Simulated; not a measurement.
## Electronic structure of C₂H₇NO₂Si in real space

```yaml
atoms:
  - { symbol: N, position_ang: [1.8776, -1.7733, -0.0497] }
  - { symbol: C, position_ang: [1.0553, -0.6734, 0.3262] }
  - { symbol: O, position_ang: [-0.3120, -0.8030, -0.1970] }
  - { symbol: Si, position_ang: [-1.4876, 0.3277, 0.1326] }
  - { symbol: C, position_ang: [-0.9537, 2.0900, -0.4713] }
  - { symbol: O, position_ang: [0.2059, 2.3570, -0.7742] }
  - { symbol: H, position_ang: [1.9453, -1.8340, -1.0709] }
  - { symbol: H, position_ang: [1.4712, -2.6546, 0.2817] }
  - { symbol: H, position_ang: [1.4835, 0.2628, -0.0669] }
  - { symbol: H, position_ang: [1.0048, -0.6224, 1.4302] }
  - { symbol: H, position_ang: [-1.7989, 0.4702, 1.6038] }
  - { symbol: H, position_ang: [-2.7292, -0.0838, -0.5979] }
  - { symbol: H, position_ang: [-1.7420, 2.9020, -0.5320] }
```

Method: RKS PBE-D4/6-31G*.

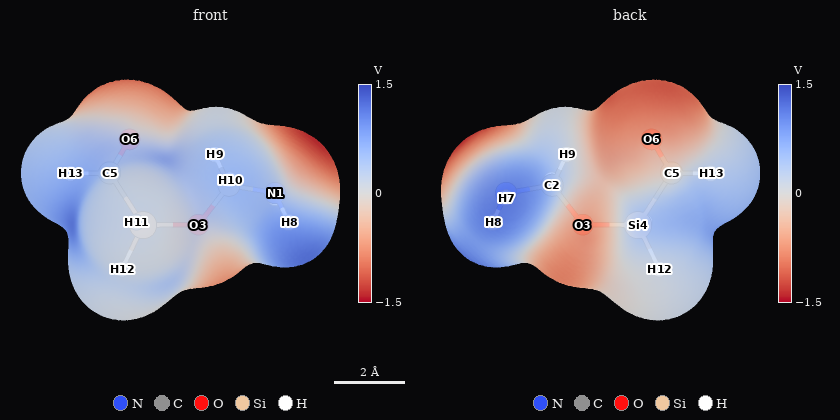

Figure 1. The electrostatic potential painted on the density surface at 0.001 e/bohr³, seen from the front and from behind; red is negative and blue positive.

### Where is the surface potential most negative and most positive?

The most negative region (about −1.4 V, or −32 kcal/mol for a unit charge) lies over N1, the most positive (about +1.2 V, or +28 kcal/mol for a unit charge) over Si4, H7 and H8. N1 is a likely acceptor of a hydrogen bond.

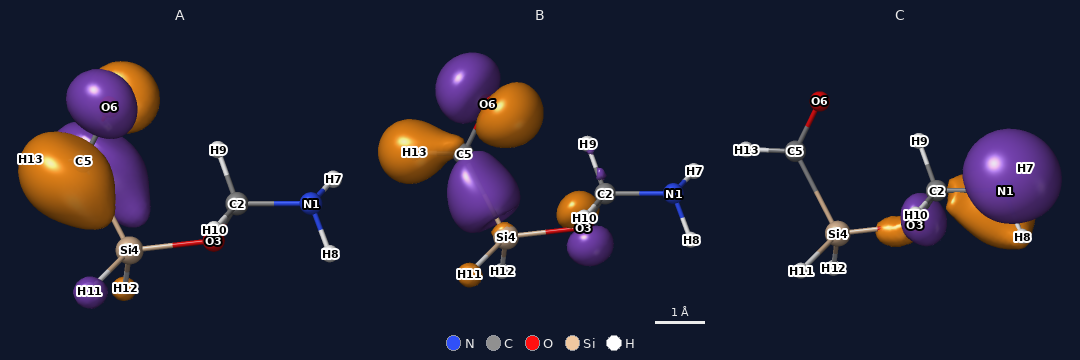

Figure 2. Three frontier orbitals at ±0.15 Å⁻³ᐟ² (orange and purple are the two phases), in no order.

### Order the three orbitals by energy and name them.

C is the HOMO−1 (−5.92 eV). By Hirshfeld shares it lies mainly on N1 (about 70 %), C2 (about 5 %) and O3 (about 5 %); largely a lone pair of N1. B is the HOMO (−5.21 eV). By Hirshfeld shares it lies mainly on O6 (about 50 %), C5 (about 15 %), Si4 (about 10 %), H13 (about 10 %) and O3 (about 5 %). A is the LUMO (−2.47 eV). It lies mainly on C5 (about 45 %) and O6 (about 35 %); π-antibonding (π*) across C5–O6.

### What is the HOMO–LUMO gap?

2.74 eV between the orbital energies.

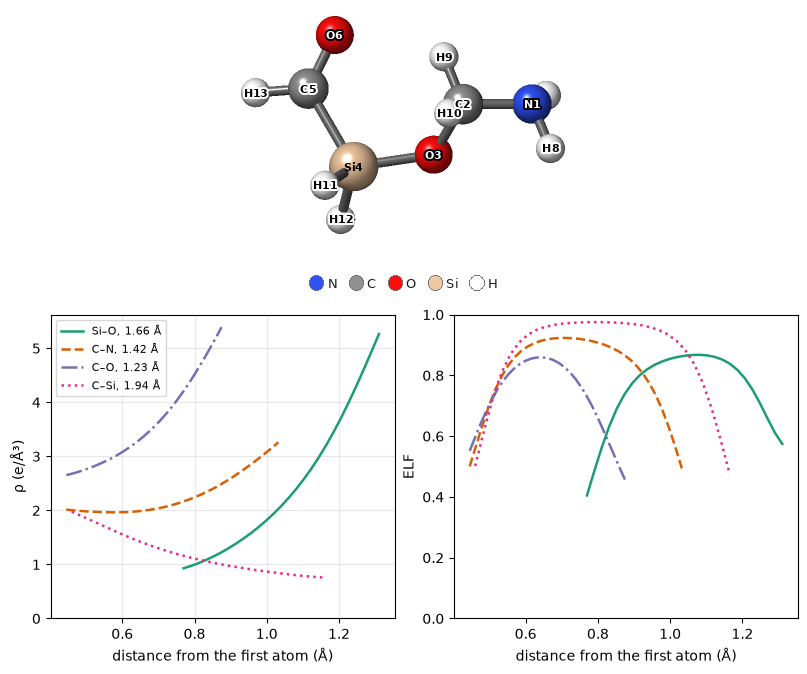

Figure 3. Total electron density and electron localisation function along straight lines between neighbouring atoms. The curves leave out the atomic cores. The structure is drawn too.

### What can be read from the curves?

Si–O (1.66 Å): ρ is about 1.1 e/Å³ halfway; the ELF peaks at about 0.85 between the atoms (a polar covalent bond).
C–N (1.42 Å): ρ is about 2.1 e/Å³ halfway; the ELF peaks at about 0.90 between the atoms; localised, covalent bonding.
C–O (1.23 Å): ρ at the midpoint is about 3.1 e/Å³; the ELF peaks at about 0.85 between the atoms: a short, multiple covalent bond.
C–Si (1.94 Å): ρ is about 0.9 e/Å³ halfway; the ELF peaks at about 1 between the atoms, as expected for localised, covalent bonding.

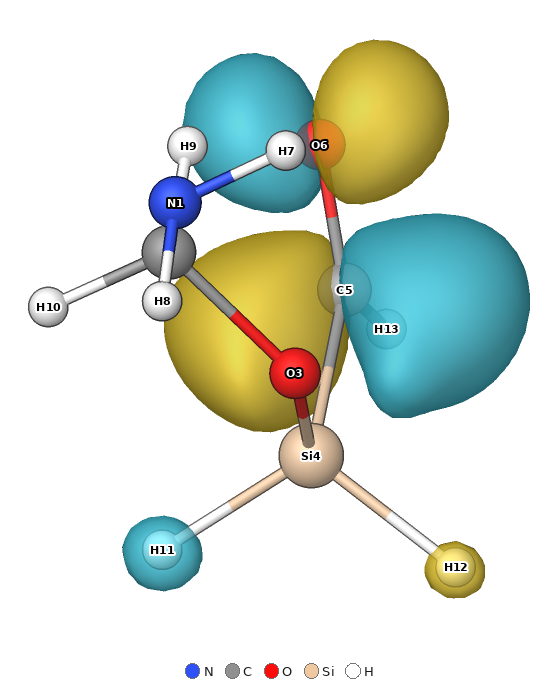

Figure 4. The LUMO at ±0.15 Å⁻³ᐟ² (yellow and cyan are the two phases), seen at an oblique angle.

### What is the character of this orbital?

It lies mainly on C5 (about 45 %) and O6 (about 35 %); π-antibonding (π*) across C5–O6. Its energy is −2.47 eV.

Run time: the PBE-D4/6-31G* relaxation behind this (13 atoms in its input) needed 50 s on 2 threads of Arm Neoverse V1, with a peak memory of 0.16 GiB. Launch command: `dft run input.yaml --threads 2 --pin off --max-ram 3072MiB --backend cpu --events-out ev --progress --plain --runs-dir out`. The host was shared with other jobs. The program was a development build.
